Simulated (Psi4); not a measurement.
# Run report: SiNH2F2, single-point calculation

- system: SiNH2F2, multiplicity 2, SMILES [NH][SiH](F)F
- method: B3LYP/6-311+G**, UKS (Psi4 1.11)

The geometry comes from this level: PBE0-D4/def2-TZVP.

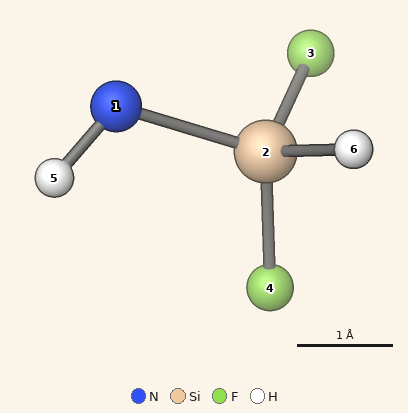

Fig. 1: The structure as given in the input (ball-and-stick view, seen at a tilt; atoms are numbered from 1 in the order of the input). Bond lengths as drawn: F–Si 1.58 to 1.59 Å, H–N 1.02 Å, H–Si 1.47 Å and N–Si 1.73 Å.

Results in brief:

```json
{"quantity": "outcome", "value": "converged"}
{"quantity": "total energy", "value": "−545.314739 hartree"}
{"quantity": "basis functions", "value": "108"}
{"quantity": "⟨S²⟩", "value": "0.753"}
{"quantity": "dipole moment", "value": "2.10 D"}
{"quantity": "hardware", "value": "1 thread of Intel Xeon (Sapphire Rapids), 16 GiB of memory available, shared host"}
{"quantity": "wall time", "value": "37 s"}
{"quantity": "peak memory", "value": "0.57 GiB"}
```

The input (f2h2nsi.py):
```python
import psi4

psi4.set_memory('1600 MB')
psi4.set_num_threads(1)
psi4.set_output_file('f2h2nsi.out', False)

molecule = psi4.geometry("""
0 2
N     -0.025400     1.001700    -0.903700
Si     0.188000    -0.244900     0.273000
F      1.578700    -0.941400    -0.004700
F     -0.908600    -1.390200     0.207400
H     -0.977800     1.156700    -1.236500
H      0.187200     0.354100     1.618300
symmetry c1
""")

psi4.set_options({
    'basis': '6-311+G**',
    'reference': 'uks',
    'scf_type': 'df',
    'soscf': True,
})

energy_value, wavefunction = psi4.energy('b3lyp', return_wfn=True)
print(f'total energy {energy_value:.8f} hartree = {energy_value * 27.211386:.5f} eV')
```

Launched with:
```bash
python f2h2nsi.py
```

The program's output:
```
Psi4 1.11 release

   => Loading Basis Set <=

    Name: 6-311+G**
    Role: ORBITAL
    Keyword: BASIS

         ---------------------------------------------------------
                                   SCF
                              UKS Reference
                        1 Threads,   1525 MiB Core
         ---------------------------------------------------------

  ==> Geometry <==

    Molecular point group: c1
    Full point group: C1

    Geometry (in Angstrom), charge = 0, multiplicity = 2:

       Center              X                  Y                   Z               Mass
    ------------   -----------------  -----------------  -----------------  -----------------
         N           -0.230760690829     1.435870729442    -0.894173353956    14.003074004430
         SI          -0.017360690829     0.189270729442     0.282526646044    27.976926534650
         F            1.373339309171    -0.507229270558     0.004826646044    18.998403162730
         F           -1.113960690829    -0.956029270558     0.216926646044    18.998403162730
         H           -1.183160690829     1.590870729442    -1.226973353956     1.007825032230
         H           -0.018160690829     0.788270729442     1.627826646044     1.007825032230

  Running in c1 symmetry.

  Rotational constants: A =      0.23946  B =      0.22821  C =      0.13326 [cm^-1]
  Rotational constants: A =   7178.93790  B =   6841.48720  C =   3994.93146 [MHz]
  Nuclear repulsion =  175.745953143268252

  Charge       = 0
  Multiplicity = 2
  Electrons    = 41
  Nalpha       = 21
  Nbeta        = 20

  ==> Algorithm <==

  SCF Algorithm Type is DF.
  DIIS enabled.
  MOM disabled.
  Fractional occupation disabled.
  Guess Type is SAD.
  Energy threshold   = 1.00e-06
  Density threshold  = 1.00e-06
  Integral threshold = 1.00e-12

  ==> Primary Basis <==

  Basis Set: 6-311+G**
    Blend: 6-311+G**
    Number of shells: 52
    Number of basis functions: 108
    Number of Cartesian functions: 112
    Spherical Harmonics?: true
    Max angular momentum: 2

  ==> DFT Potential <==

   => LibXC <=

    Version 7.1.2

   => Composite Functional: B3LYP <=

    B3LYP Hyb-GGA Exchange-Correlation Functional

    Deriv               =              1
    GGA                 =           TRUE
    Meta                =          FALSE

    Exchange Hybrid     =           TRUE
    MP2 Hybrid          =          FALSE

   => Exchange Functionals <=

    0.0800   Slater exchange
    0.7200         Becke 88

   => Exact (HF) Exchange <=

    0.2000               HF

   => Correlation Functionals <=

    0.1900   Vosko, Wilk & Nusair (VWN5_RPA)
    0.8100   Lee, Yang & Parr

   => LibXC Density Thresholds  <==

    XC_HYB_GGA_XC_B3LYP:  1.00E-15

   => Molecular Quadrature <=

    Radial Scheme          =       TREUTLER
    Pruning Scheme         =           NONE
    Nuclear Scheme         =       TREUTLER

    Blocking Scheme        =         OCTREE
    BS radius alpha        =              1
    Pruning alpha          =              1
    Radial Points          =             75
    Spherical Points       =            302
    Total Points           =         131685
    Total Blocks           =           1054
    Max Points             =            256
    Max Functions          =            108
    Weights Tolerance      =       1.00E-15

   => Loading Basis Set <=

    Name: (6-311+G** AUX)
    Role: JKFIT
    Keyword: DF_BASIS_SCF

  ==> Integral Setup <==

  DFHelper Memory: AOs need 0.048 GiB; user supplied 0.813 GiB.
  SCF_SUBTYPE=INCORE selected. In-core MEM_DF algorithm will be used.
  Using in-core AOs.

  ==> MemDFJK: Density-Fitted J/K Matrices <==

    J tasked:                   Yes
    K tasked:                   Yes
    wK tasked:                   No
    Memory [MiB]:               832
    Algorithm:                 Core
    Schwarz Cutoff:           1E-12
    Mask sparsity (%):       2.1091
    Fitting Condition:        1E-10

   => Auxiliary Basis Set <=

  Basis Set: (6-311+G** AUX)
    Blend: HEAVY-AUG-CC-PVTZ-JKFIT
    Number of shells: 152
    Number of basis functions: 518
    Number of Cartesian functions: 643
    Spherical Harmonics?: true
    Max angular momentum: 4

  Cached 100.0% of DFT collocation blocks in 0.304 [GiB].

  Minimum eigenvalue in the overlap matrix is 1.2534380212E-03.
  Reciprocal condition number of the overlap matrix is 1.7768231504E-04.
    Using symmetric orthogonalization.

  ==> Pre-Iterations <==

  SCF Guess: Superposition of Atomic Densities via on-the-fly atomic UHF (no occupation information).

   -------------------------
    Irrep   Nso     Nmo
   -------------------------
     A        108     108
   -------------------------
    Total     108     108
   -------------------------

  ==> Iterations <==

                           Total Energy        Delta E     RMS |[F,P]|

   @DF-UKS iter SAD:  -544.67343604175585   -5.44673e+02   0.00000e+00
   @DF-UKS iter   1:  -545.03410914710526   -3.60673e-01   8.06714e-03 DIIS/ADIIS
   @DF-UKS iter   2:  -544.63189758460601    4.02212e-01   1.16705e-02 DIIS/ADIIS
   @DF-UKS iter   3:  -545.31148499124299   -6.79587e-01   8.05018e-04 DIIS/ADIIS
   @DF-UKS iter   4:  -545.31372534053571   -2.24035e-03   4.43870e-04 SOKS, nmicro=5
   @DF-UKS iter   5:  -545.31470355594786   -9.78215e-04   3.41159e-05 SOKS, nmicro=5
   @DF-UKS iter   6:  -545.31473745635617   -3.39004e-05   1.51151e-05 SOKS, nmicro=5
   @DF-UKS iter   7:  -545.31473915012225   -1.69377e-06   1.79467e-06 SOKS, nmicro=5
   @DF-UKS iter   8:  -545.31473924260854   -9.24863e-08   8.66864e-07 SOKS, nmicro=conv
  Energy and wave function converged.

  ==> Post-Iterations <==

   Electrons on quadrature grid:
      Nalpha   =   20.9999848196 ; deviation = -1.518e-05
      Nbeta    =   19.9999849168 ; deviation = -1.508e-05
      Ntotal   =   40.9999697364 ; deviation = -3.026e-05

   @Spin Contamination Metric:   2.922393619E-03
   @S^2 Expected:                7.500000000E-01
   @S^2 Observed:                7.529223936E-01
   @S   Expected:                5.000000000E-01
   @S   Observed:                5.000000000E-01

    Orbital Energies [Eh]
    ---------------------

    Alpha Occupied:

       1A    -66.196274     2A    -24.695940     3A    -24.693218
       4A    -14.367735     5A     -5.364316     6A     -3.724969
       7A     -3.722936     8A     -3.720558     9A     -1.231514
      10A     -1.211899    11A     -0.881589    12A     -0.595032
      13A     -0.524157    14A     -0.509339    15A     -0.500287
      16A     -0.468324    17A     -0.455234    18A     -0.442790
      19A     -0.406395    20A     -0.355334    21A     -0.338967

    Alpha Virtual:

      22A     -0.011070    23A      0.010597    24A      0.013982
      25A      0.019316    26A      0.058542    27A      0.080830
      28A      0.098512    29A      0.105086    30A      0.123750
      31A      0.125745    32A      0.139321    33A      0.168313
      34A      0.187403    35A      0.214060    36A      0.241798
      37A      0.261204    38A      0.273847    39A      0.287510
      40A      0.293365    41A      0.308089    42A      0.318635
      43A      0.326740    44A      0.381166    45A      0.403041
      46A      0.426243    47A      0.485808    48A      0.569866
      49A      0.602206    50A      0.639267    51A      0.716979
      52A      0.778107    53A      0.826809    54A      0.846993
      55A      0.909946    56A      0.950692    57A      1.075485
      58A      1.173390    59A      1.177025    60A      1.217368
      61A      1.254779    62A      1.273157    63A      1.300519
      64A      1.356764    65A      1.372887    66A      1.383016
      67A      1.391280    68A      1.481629    69A      1.528088
      70A      1.560993    71A      1.874073    72A      1.934968
      73A      1.949867    74A      1.995900    75A      2.077118
      76A      2.241916    77A      2.288980    78A      2.494573
      79A      2.570936    80A      2.621258    81A      2.922934
      82A      3.723992    83A      3.744115    84A      3.748902
      85A      3.755467    86A      3.756025    87A      3.765668
      88A      3.816305    89A      3.824065    90A      3.856918
      91A      3.901306    92A      4.092336    93A      4.237649
      94A      4.357984    95A      5.713184    96A      6.259508
      97A      6.268780    98A      6.299759    99A      6.332423
     100A      6.351584   101A      6.360638   102A     11.367196
     103A     11.416541   104A     11.422944   105A     35.369650
     106A     66.755017   107A     66.770432   108A    141.127230

    Beta Occupied:

       1A    -66.196443     2A    -24.695880     3A    -24.692970
       4A    -14.349372     5A     -5.364495     6A     -3.725137
       7A     -3.723132     8A     -3.720810     9A     -1.231089
      10A     -1.211469    11A     -0.830384    12A     -0.591497
      13A     -0.521659    14A     -0.504663    15A     -0.496270
      16A     -0.464192    17A     -0.453027    18A     -0.441846
      19A     -0.395336    20A     -0.318766

    Beta Virtual:

      21A     -0.177976    22A     -0.007609    23A      0.012654
      24A      0.018282    25A      0.020087    26A      0.059260
      27A      0.082134    28A      0.106659    29A      0.112174
      30A      0.127405    31A      0.127785    32A      0.154380
      33A      0.171768    34A      0.193479    35A      0.214281
      36A      0.242784    37A      0.262374    38A      0.276117
      39A      0.288237    40A      0.293586    41A      0.310232
      42A      0.318730    43A      0.329646    44A      0.382254
      45A      0.403759    46A      0.428514    47A      0.489028
      48A      0.572796    49A      0.612307    50A      0.645297
      51A      0.725082    52A      0.827818    53A      0.840269
      54A      0.854690    55A      0.917521    56A      0.951402
      57A      1.096357    58A      1.175138    59A      1.181681
      60A      1.221216    61A      1.261001    62A      1.287730
      63A      1.301989    64A      1.357770    65A      1.378396
      66A      1.383465    67A      1.392143    68A      1.486893
      69A      1.531823    70A      1.567183    71A      1.893975
      72A      1.936012    73A      1.964802    74A      2.002450
      75A      2.124729    76A      2.280999    77A      2.342469
      78A      2.504558    79A      2.584376    80A      2.629138
      81A      2.941370    82A      3.745712    83A      3.749236
      84A      3.755362    85A      3.756038    86A      3.765832
      87A      3.808767    88A      3.818492    89A      3.826730
      90A      3.868520    91A      3.904270    92A      4.095149
      93A      4.238126    94A      4.376834    95A      5.713718
      96A      6.259652    97A      6.268950    98A      6.299860
      99A      6.332974   100A      6.351686   101A      6.361136
     102A     11.367277   103A     11.416531   104A     11.422829
     105A     35.389455   106A     66.755161   107A     66.770593
     108A    141.127073

    Final Occupation by Irrep:
              A
    DOCC [    20 ]
    SOCC [     1 ]
    NA   [    21 ]
    NB   [    20 ]

  @DF-UKS Final Energy:  -545.31473924260854

   => Energetics <=

    Nuclear Repulsion Energy =            175.7459531432682525
    One-Electron Energy =               -1105.1162245901359711
    Two-Electron Energy =                 424.1317750238353597
    DFT Exchange-Correlation Energy =     -40.0762428195762084
    Empirical Dispersion Energy =           0.0000000000000000
    VV10 Nonlocal Energy =                  0.0000000000000000
    Total Energy =                       -545.3147392426085389

  UHF NO Occupations:
  HONO-2 :   19  A 1.9997328
  HONO-1 :   20  A 1.9991608
  HONO-0 :   21  A 1.0000000
  LUNO+0 :   22  A 0.0008392
  LUNO+1 :   23  A 0.0002672
  LUNO+2 :   24  A 0.0002051
  LUNO+3 :   25  A 0.0001472

Computation Completed

Properties will be evaluated at   0.000000,   0.000000,   0.000000 [a0]

Properties computed using the SCF density matrix

 Multipole Moments:

 ------------------------------------------------------------------------------------
     Multipole            Electronic (a.u.)      Nuclear  (a.u.)        Total (a.u.)
 ------------------------------------------------------------------------------------

 L = 1.  Multiply by 2.5417464519 to convert [e a0] to [Debye]
 Dipole X            :          0.6968781           -1.3705963           -0.6737182
 Dipole Y            :         -3.1644301            3.6106995            0.4462695
 Dipole Z            :          0.0022936            0.1753524            0.1776460
 Magnitude           :                                                    0.8274121

 ------------------------------------------------------------------------------------

	total time  =         36 seconds =       0.60 minutes
```

Standard output:
```
total energy -545.31473924 hartree = -14838.76986 eV
```
